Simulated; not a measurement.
Run report: HfNH$_{5}$O$_{2}$F$_{2}$, molecular dynamics (part 1 of 3)

The run: molecular dynamics of HfNH$_{5}$O$_{2}$F$_{2}$. Method and program: RKS PBE0-D4/def2-SVP.

It belongs to a series of runs on one base structure; here: dynamics from the highest image of the converged band. Figures and captions count atoms from 1; the log counts them from 0 in places.

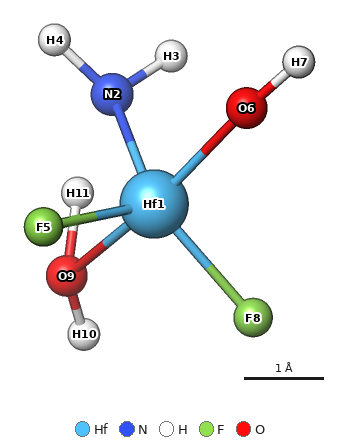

**Figure 1.** The starting structure (ball-and-stick view, seen at a tilt; atoms are numbered from 1 in the order of the input). Sticks mark near contacts. Bond lengths as drawn: F–Hf 1.92 to 1.93 Å, Hf–N 2.21 Å, Hf–O 1.92 to 2.23 Å, H–N 1.02 Å and H–O 0.95 to 1.13 Å.

The input
```yaml
crystal:
  periodic: [false, false, false]
  atoms:
    - { symbol: Hf, position_ang: [0.137114, -0.230807, 0.013158] }
    - { symbol: "N", position_ang: [0.046037, -0.141883, 2.216815] }
    - { symbol: H, position_ang: [-0.868313, -0.106508, 2.666753] }
    - { symbol: H, position_ang: [0.633051, 0.533261, 2.707745] }
    - { symbol: F, position_ang: [1.785003, 0.407164, -0.732697] }
    - { symbol: O, position_ang: [-1.07134, 1.233072, -0.289695] }
    - { symbol: H, position_ang: [-1.757156, 1.885896, -0.407364] }
    - { symbol: F, position_ang: [-0.814892, -1.585307, -0.977124] }
    - { symbol: O, position_ang: [1.068316, -1.951485, 1.074119] }
    - { symbol: H, position_ang: [0.909252, -2.897699, 1.009061] }
    - { symbol: H, position_ang: [0.643327, -1.381304, 1.949129] }
basis:
  gaussian: { orbitals: def2-SVP }
hamiltonian:
  xc: pbe0
  dispersion: d4
md:
  timestep: 0.5
  n_steps: 200
  ensemble: nve
  temperature: 100.0
  initial_velocities: maxwell_boltzmann
  seed: 9030
```

Run on 4 threads of Arm Neoverse V1, 24 GiB of memory available, shared host.

Run as:
```bash
dft run input.yaml --threads 4 --pin off --max-ram 5120MiB --backend cpu --events-out ev --progress --plain --runs-dir out
```

The program's output
```
Engine: dft, aarch64-unknown-linux-gnu
Functional definition: PBE0
  parameter a = 0.25
  parameter kappa = 0.804
  parameter beta = 0.06672455060314922
  exchange = (1 - a)*pbe_x(kappa = kappa, mu = beta*pi^2/3) + a*exact_x
  correlation = pbe_c(beta = beta)
1327 factors; integrals over basis functions are off by at most 3.8e-4 eV
mean field evaluation 1: about -12379.0380 eV, gradient 9.2e1 eV
mean field evaluation 2: about -12345.2516 eV, gradient 1.6e2 eV
mean field evaluation 4: about -12393.5710 eV, gradient 8.3e0 eV
mean field evaluation 8: about -12393.7472 eV, gradient 5.7e-1 eV
mean field evaluation 16: about -12393.7478 eV, gradient 2.3e-4 eV
mean field -12393.74776248 eV, -455.4618294870 hartree, gradient 1.7e-5 eV, S^2 0.000000; 0 other end points of the search recorded, 0 dependent functions left out
the calculation of the forces begins
reference -12393.74782477 eV, -455.4618317762 hartree; 29, 29 occupied and 98, 98 virtual orbitals, 1327 factors
md step     0: t =     0.00 fs  T =   100.0 K  F+E_penalty+E_count = -12393.91531509 eV  E_kin = 0.116334 eV  conserved = -12393.79898110 eV  (29 SCF iters)
these checks for a lower state are left out or cut short: starts, cluster_reference, orbital_swaps, neighbouring_geometries, increment
1327 factors; integrals over basis functions are off by at most 3.8e-4 eV
mean field -12393.74729046 eV, -455.4618121407 hartree, gradient 1.8e-5 eV, S^2 0.000000; 0 other end points of the search recorded, 0 dependent functions left out
the calculation of the forces begins
reference -12393.74735275 eV, -455.4618144298 hartree; 29, 29 occupied and 98, 98 virtual orbitals, 1327 factors
md step     1: t =     0.50 fs  T =    99.6 K  F+E_penalty+E_count = -12393.91477344 eV  E_kin = 0.115812 eV  conserved = -12393.79896183 eV  (32 SCF iters)
[... from here on the SCF iterations and repeated set-up lines of each step are left out, up to the last step ...]
md step     2: t =     1.00 fs  T =    98.4 K  F+E_penalty+E_count = -12393.91336038 eV  E_kin = 0.114435 eV  conserved = -12393.79892538 eV  (32 SCF iters)
md step     3: t =     1.50 fs  T =    96.9 K  F+E_penalty+E_count = -12393.91162022 eV  E_kin = 0.112731 eV  conserved = -12393.79888892 eV  (32 SCF iters)
md step     4: t =     2.00 fs  T =    95.6 K  F+E_penalty+E_count = -12393.91010536 eV  E_kin = 0.111237 eV  conserved = -12393.79886798 eV  (32 SCF iters)
md step     5: t =     2.50 fs  T =    94.8 K  F+E_penalty+E_count = -12393.90913302 eV  E_kin = 0.110264 eV  conserved = -12393.79886946 eV  (32 SCF iters)
md step     6: t =     3.00 fs  T =    94.4 K  F+E_penalty+E_count = -12393.90867763 eV  E_kin = 0.109789 eV  conserved = -12393.79888844 eV  (32 SCF iters)
md step     7: t =     3.50 fs  T =    94.2 K  F+E_penalty+E_count = -12393.90844612 eV  E_kin = 0.109535 eV  conserved = -12393.79891080 eV  (32 SCF iters)
md step     8: t =     4.00 fs  T =    93.8 K  F+E_penalty+E_count = -12393.90809693 eV  E_kin = 0.109177 eV  conserved = -12393.79891993 eV  (32 SCF iters)
md step     9: t =     4.50 fs  T =    93.3 K  F+E_penalty+E_count = -12393.90749685 eV  E_kin = 0.108592 eV  conserved = -12393.79890499 eV  (32 SCF iters)
md step    10: t =     5.00 fs  T =    92.9 K  F+E_penalty+E_count = -12393.90688460 eV  E_kin = 0.108017 eV  conserved = -12393.79886750 eV  (32 SCF iters)
md step    11: t =     5.50 fs  T =    92.9 K  F+E_penalty+E_count = -12393.90684428 eV  E_kin = 0.108023 eV  conserved = -12393.79882136 eV  (32 SCF iters)
md step    12: t =     6.00 fs  T =    94.0 K  F+E_penalty+E_count = -12393.90808941 eV  E_kin = 0.109304 eV  conserved = -12393.79878544 eV  (32 SCF iters)
md step    13: t =     6.50 fs  T =    96.6 K  F+E_penalty+E_count = -12393.91117373 eV  E_kin = 0.112402 eV  conserved = -12393.79877204 eV  (32 SCF iters)
md step    14: t =     7.00 fs  T =   101.0 K  F+E_penalty+E_count = -12393.91630469 eV  E_kin = 0.117526 eV  conserved = -12393.79877898 eV  (32 SCF iters)
md step    15: t =     7.50 fs  T =   107.1 K  F+E_penalty+E_count = -12393.92337948 eV  E_kin = 0.124588 eV  conserved = -12393.79879109 eV  (32 SCF iters)
md step    16: t =     8.00 fs  T =   114.7 K  F+E_penalty+E_count = -12393.93221913 eV  E_kin = 0.133428 eV  conserved = -12393.79879065 eV  (32 SCF iters)
md step    17: t =     8.50 fs  T =   123.8 K  F+E_penalty+E_count = -12393.94284571 eV  E_kin = 0.144076 eV  conserved = -12393.79876922 eV  (32 SCF iters)
md step    18: t =     9.00 fs  T =   134.9 K  F+E_penalty+E_count = -12393.95562195 eV  E_kin = 0.156888 eV  conserved = -12393.79873442 eV  (30 SCF iters)
md step    19: t =     9.50 fs  T =   148.2 K  F+E_penalty+E_count = -12393.97115047 eV  E_kin = 0.172442 eV  conserved = -12393.79870808 eV  (32 SCF iters)
md step    20: t =    10.00 fs  T =   164.4 K  F+E_penalty+E_count = -12393.98994944 eV  E_kin = 0.191228 eV  conserved = -12393.79872152 eV  (32 SCF iters)
md step    21: t =    10.50 fs  T =   183.3 K  F+E_penalty+E_count = -12394.01199760 eV  E_kin = 0.213191 eV  conserved = -12393.79880629 eV  (32 SCF iters)
md step    22: t =    11.00 fs  T =   204.0 K  F+E_penalty+E_count = -12394.03628467 eV  E_kin = 0.237299 eV  conserved = -12393.79898581 eV  (30 SCF iters)
md step    23: t =    11.50 fs  T =   224.6 K  F+E_penalty+E_count = -12394.06050761 eV  E_kin = 0.261244 eV  conserved = -12393.79926352 eV  (31 SCF iters)
md step    24: t =    12.00 fs  T =   242.0 K  F+E_penalty+E_count = -12394.08109203 eV  E_kin = 0.281487 eV  conserved = -12393.79960542 eV  (31 SCF iters)
md step    25: t =    12.50 fs  T =   252.6 K  F+E_penalty+E_count = -12394.09379031 eV  E_kin = 0.293873 eV  conserved = -12393.79991766 eV  (31 SCF iters)
md step    26: t =    13.00 fs  T =   253.7 K  F+E_penalty+E_count = -12394.09513670 eV  E_kin = 0.295096 eV  conserved = -12393.80004110 eV  (31 SCF iters)
md step    27: t =    13.50 fs  T =   244.9 K  F+E_penalty+E_count = -12394.08474583 eV  E_kin = 0.284937 eV  conserved = -12393.79980907 eV  (31 SCF iters)
md step    28: t =    14.00 fs  T =   230.6 K  F+E_penalty+E_count = -12394.06751982 eV  E_kin = 0.268324 eV  conserved = -12393.79919552 eV  (31 SCF iters)
md step    29: t =    14.50 fs  T =   219.3 K  F+E_penalty+E_count = -12394.05362575 eV  E_kin = 0.255159 eV  conserved = -12393.79846682 eV  (31 SCF iters)
md step    30: t =    15.00 fs  T =   220.2 K  F+E_penalty+E_count = -12394.05430606 eV  E_kin = 0.256199 eV  conserved = -12393.79810659 eV  (31 SCF iters)
md step    31: t =    15.50 fs  T =   237.6 K  F+E_penalty+E_count = -12394.07488086 eV  E_kin = 0.276449 eV  conserved = -12393.79843212 eV  (31 SCF iters)
md step    32: t =    16.00 fs  T =   267.4 K  F+E_penalty+E_count = -12394.11035407 eV  E_kin = 0.311085 eV  conserved = -12393.79926936 eV  (31 SCF iters)
md step    33: t =    16.50 fs  T =   299.0 K  F+E_penalty+E_count = -12394.14799891 eV  E_kin = 0.347895 eV  conserved = -12393.80010363 eV  (31 SCF iters, 3 dispersion substeps)
md step    34: t =    17.00 fs  T =   321.8 K  F+E_penalty+E_count = -12394.17484881 eV  E_kin = 0.374331 eV  conserved = -12393.80051786 eV  (31 SCF iters, 3 dispersion substeps)
md step    35: t =    17.50 fs  T =   329.7 K  F+E_penalty+E_count = -12394.18399006 eV  E_kin = 0.383561 eV  conserved = -12393.80042906 eV  (31 SCF iters, 3 dispersion substeps)
md step    36: t =    18.00 fs  T =   323.3 K  F+E_penalty+E_count = -12394.17612564 eV  E_kin = 0.376126 eV  conserved = -12393.79999970 eV  (31 SCF iters, 3 dispersion substeps)
md step    37: t =    18.50 fs  T =   307.7 K  F+E_penalty+E_count = -12394.15739689 eV  E_kin = 0.357948 eV  conserved = -12393.79944853 eV  (31 SCF iters, 3 dispersion substeps)
md step    38: t =    19.00 fs  T =   289.8 K  F+E_penalty+E_count = -12394.13613029 eV  E_kin = 0.337193 eV  conserved = -12393.79893745 eV  (30 SCF iters, 3 dispersion substeps)
md step    39: t =    19.50 fs  T =   276.5 K  F+E_penalty+E_count = -12394.12027140 eV  E_kin = 0.321719 eV  conserved = -12393.79855223 eV  (31 SCF iters, 3 dispersion substeps)
md step    40: t =    20.00 fs  T =   273.0 K  F+E_penalty+E_count = -12394.11592481 eV  E_kin = 0.317598 eV  conserved = -12393.79832712 eV  (31 SCF iters, 3 dispersion substeps)
md step    41: t =    20.50 fs  T =   282.3 K  F+E_penalty+E_count = -12394.12669728 eV  E_kin = 0.328419 eV  conserved = -12393.79827842 eV  (31 SCF iters, 3 dispersion substeps)
md step    42: t =    21.00 fs  T =   305.1 K  F+E_penalty+E_count = -12394.15337804 eV  E_kin = 0.354953 eV  conserved = -12393.79842552 eV  (31 SCF iters, 3 dispersion substeps)
md step    43: t =    21.50 fs  T =   339.4 K  F+E_penalty+E_count = -12394.19363707 eV  E_kin = 0.394843 eV  conserved = -12393.79879442 eV  (31 SCF iters, 3 dispersion substeps)
md step    44: t =    22.00 fs  T =   380.2 K  F+E_penalty+E_count = -12394.24170851 eV  E_kin = 0.442314 eV  conserved = -12393.79939470 eV  (31 SCF iters, 3 dispersion substeps)
md step    45: t =    22.50 fs  T =   419.7 K  F+E_penalty+E_count = -12394.28844153 eV  E_kin = 0.488280 eV  conserved = -12393.80016119 eV  (30 SCF iters, 3 dispersion substeps)
md step    46: t =    23.00 fs  T =   448.4 K  F+E_penalty+E_count = -12394.32257403 eV  E_kin = 0.521692 eV  conserved = -12393.80088183 eV  (31 SCF iters, 3 dispersion substeps)
md step    47: t =    23.50 fs  T =   458.2 K  F+E_penalty+E_count = -12394.33422264 eV  E_kin = 0.533046 eV  conserved = -12393.80117645 eV  (31 SCF iters, 3 dispersion substeps)
md step    48: t =    24.00 fs  T =   447.0 K  F+E_penalty+E_count = -12394.32062222 eV  E_kin = 0.519958 eV  conserved = -12393.80066416 eV  (31 SCF iters, 3 dispersion substeps)
md step    49: t =    24.50 fs  T =   422.9 K  F+E_penalty+E_count = -12394.29132520 eV  E_kin = 0.491953 eV  conserved = -12393.79937174 eV  (31 SCF iters, 3 dispersion substeps)
md step    50: t =    25.00 fs  T =   403.1 K  F+E_penalty+E_count = -12394.26694658 eV  E_kin = 0.468902 eV  conserved = -12393.79804459 eV  (30 SCF iters, 3 dispersion substeps)
md step    51: t =    25.50 fs  T =   404.0 K  F+E_penalty+E_count = -12394.26770180 eV  E_kin = 0.469990 eV  conserved = -12393.79771183 eV  (31 SCF iters, 3 dispersion substeps)
md step    52: t =    26.00 fs  T =   429.7 K  F+E_penalty+E_count = -12394.29855662 eV  E_kin = 0.499902 eV  conserved = -12393.79865426 eV  (31 SCF iters, 3 dispersion substeps)
md step    53: t =    26.50 fs  T =   468.6 K  F+E_penalty+E_count = -12394.34525420 eV  E_kin = 0.545160 eV  conserved = -12393.80009437 eV  (31 SCF iters, 3 dispersion substeps)
md step    54: t =    27.00 fs  T =   502.3 K  F+E_penalty+E_count = -12394.38539978 eV  E_kin = 0.584342 eV  conserved = -12393.80105762 eV  (31 SCF iters, 3 dispersion substeps)
md step    55: t =    27.50 fs  T =   517.2 K  F+E_penalty+E_count = -12394.40291907 eV  E_kin = 0.601737 eV  conserved = -12393.80118223 eV  (31 SCF iters, 3 dispersion substeps)
md step    56: t =    28.00 fs  T =   510.2 K  F+E_penalty+E_count = -12394.39420800 eV  E_kin = 0.593522 eV  conserved = -12393.80068618 eV  (31 SCF iters, 3 dispersion substeps)
md step    57: t =    28.50 fs  T =   486.2 K  F+E_penalty+E_count = -12394.36560236 eV  E_kin = 0.565657 eV  conserved = -12393.79994525 eV  (31 SCF iters, 3 dispersion substeps)
md step    58: t =    29.00 fs  T =   454.5 K  F+E_penalty+E_count = -12394.32791317 eV  E_kin = 0.528685 eV  conserved = -12393.79922850 eV  (30 SCF iters, 3 dispersion substeps)
md step    59: t =    29.50 fs  T =   424.2 K  F+E_penalty+E_count = -12394.29213345 eV  E_kin = 0.493467 eV  conserved = -12393.79866615 eV  (31 SCF iters, 3 dispersion substeps)
md step    60: t =    30.00 fs  T =   403.0 K  F+E_penalty+E_count = -12394.26712268 eV  E_kin = 0.468809 eV  conserved = -12393.79831325 eV  (31 SCF iters, 3 dispersion substeps)
md step    61: t =    30.50 fs  T =   395.7 K  F+E_penalty+E_count = -12394.25850290 eV  E_kin = 0.460297 eV  conserved = -12393.79820580 eV  (31 SCF iters, 3 dispersion substeps)
md step    62: t =    31.00 fs  T =   403.7 K  F+E_penalty+E_count = -12394.26796842 eV  E_kin = 0.469588 eV  conserved = -12393.79838042 eV  (31 SCF iters, 3 dispersion substeps)
md step    63: t =    31.50 fs  T =   424.5 K  F+E_penalty+E_count = -12394.29271772 eV  E_kin = 0.493856 eV  conserved = -12393.79886136 eV  (31 SCF iters, 3 dispersion substeps)
md step    64: t =    32.00 fs  T =   451.8 K  F+E_penalty+E_count = -12394.32521290 eV  E_kin = 0.525592 eV  conserved = -12393.79962074 eV  (31 SCF iters, 3 dispersion substeps)
md step    65: t =    32.50 fs  T =   475.7 K  F+E_penalty+E_count = -12394.35387123 eV  E_kin = 0.553355 eV  conserved = -12393.80051672 eV  (31 SCF iters, 3 dispersion substeps)
md step    66: t =    33.00 fs  T =   485.1 K  F+E_penalty+E_count = -12394.36559734 eV  E_kin = 0.564369 eV  conserved = -12393.80122806 eV  (31 SCF iters, 3 dispersion substeps)
md step    67: t =    33.50 fs  T =   472.5 K  F+E_penalty+E_count = -12394.35094019 eV  E_kin = 0.549656 eV  conserved = -12393.80128441 eV  (31 SCF iters, 3 dispersion substeps)
md step    68: t =    34.00 fs  T =   439.0 K  F+E_penalty+E_count = -12394.31104234 eV  E_kin = 0.510691 eV  conserved = -12393.80035181 eV  (31 SCF iters, 3 dispersion substeps)
md step    69: t =    34.50 fs  T =   398.1 K  F+E_penalty+E_count = -12394.26184655 eV  E_kin = 0.463104 eV  conserved = -12393.79874296 eV  (31 SCF iters, 3 dispersion substeps)
md step    70: t =    35.00 fs  T =   370.4 K  F+E_penalty+E_count = -12394.22848285 eV  E_kin = 0.430929 eV  conserved = -12393.79755339 eV  (31 SCF iters, 3 dispersion substeps)
md step    71: t =    35.50 fs  T =   370.6 K  F+E_penalty+E_count = -12394.22892850 eV  E_kin = 0.431153 eV  conserved = -12393.79777513 eV  (31 SCF iters, 3 dispersion substeps)
md step    72: t =    36.00 fs  T =   396.0 K  F+E_penalty+E_count = -12394.25988112 eV  E_kin = 0.460683 eV  conserved = -12393.79919778 eV  (31 SCF iters, 3 dispersion substeps)
md step    73: t =    36.50 fs  T =   429.0 K  F+E_penalty+E_count = -12394.29974034 eV  E_kin = 0.499070 eV  conserved = -12393.80067064 eV  (31 SCF iters, 3 dispersion substeps)
md step    74: t =    37.00 fs  T =   450.3 K  F+E_penalty+E_count = -12394.32518105 eV  E_kin = 0.523863 eV  conserved = -12393.80131759 eV  (31 SCF iters, 3 dispersion substeps)
md step    75: t =    37.50 fs  T =   450.0 K  F+E_penalty+E_count = -12394.32459867 eV  E_kin = 0.523522 eV  conserved = -12393.80107658 eV  (31 SCF iters, 3 dispersion substeps)
md step    76: t =    38.00 fs  T =   429.5 K  F+E_penalty+E_count = -12394.30002408 eV  E_kin = 0.499681 eV  conserved = -12393.80034346 eV  (30 SCF iters, 3 dispersion substeps)
md step    77: t =    38.50 fs  T =   397.3 K  F+E_penalty+E_count = -12394.26173735 eV  E_kin = 0.462222 eV  conserved = -12393.79951545 eV  (31 SCF iters, 3 dispersion substeps)
md step    78: t =    39.00 fs  T =   363.9 K  F+E_penalty+E_count = -12394.22219682 eV  E_kin = 0.423371 eV  conserved = -12393.79882617 eV  (30 SCF iters, 3 dispersion substeps)
md step    79: t =    39.50 fs  T =   338.5 K  F+E_penalty+E_count = -12394.19213631 eV  E_kin = 0.393759 eV  conserved = -12393.79837713 eV  (31 SCF iters, 3 dispersion substeps)
md step    80: t =    40.00 fs  T =   327.0 K  F+E_penalty+E_count = -12394.17867376 eV  E_kin = 0.380465 eV  conserved = -12393.79820861 eV  (30 SCF iters, 3 dispersion substeps)
md step    81: t =    40.50 fs  T =   331.9 K  F+E_penalty+E_count = -12394.18448973 eV  E_kin = 0.386148 eV  conserved = -12393.79834137 eV  (32 SCF iters, 3 dispersion substeps)
md step    82: t =    41.00 fs  T =   351.3 K  F+E_penalty+E_count = -12394.20744861 eV  E_kin = 0.408664 eV  conserved = -12393.79878434 eV  (32 SCF iters, 3 dispersion substeps)
md step    83: t =    41.50 fs  T =   379.1 K  F+E_penalty+E_count = -12394.24055505 eV  E_kin = 0.441049 eV  conserved = -12393.79950587 eV  (31 SCF iters, 3 dispersion substeps)
md step    84: t =    42.00 fs  T =   406.0 K  F+E_penalty+E_count = -12394.27267714 eV  E_kin = 0.472304 eV  conserved = -12393.80037312 eV  (31 SCF iters, 3 dispersion substeps)
md step    85: t =    42.50 fs  T =   421.1 K  F+E_penalty+E_count = -12394.29091792 eV  E_kin = 0.489832 eV  conserved = -12393.80108613 eV  (31 SCF iters, 3 dispersion substeps)
md step    86: t =    43.00 fs  T =   416.3 K  F+E_penalty+E_count = -12394.28544698 eV  E_kin = 0.484243 eV  conserved = -12393.80120441 eV  (31 SCF iters, 3 dispersion substeps)
md step    87: t =    43.50 fs  T =   391.7 K  F+E_penalty+E_count = -12394.25605122 eV  E_kin = 0.455642 eV  conserved = -12393.80040932 eV  (31 SCF iters, 3 dispersion substeps)
md step    88: t =    44.00 fs  T =   358.7 K  F+E_penalty+E_count = -12394.21624716 eV  E_kin = 0.417284 eV  conserved = -12393.79896354 eV  (31 SCF iters, 3 dispersion substeps)
```

The PBE0-D4/def2-SVP dynamics run behind this (11 atoms in its input) took 8.9 min on 4 threads of Arm Neoverse V1. The machine was shared, and the program was a development build.
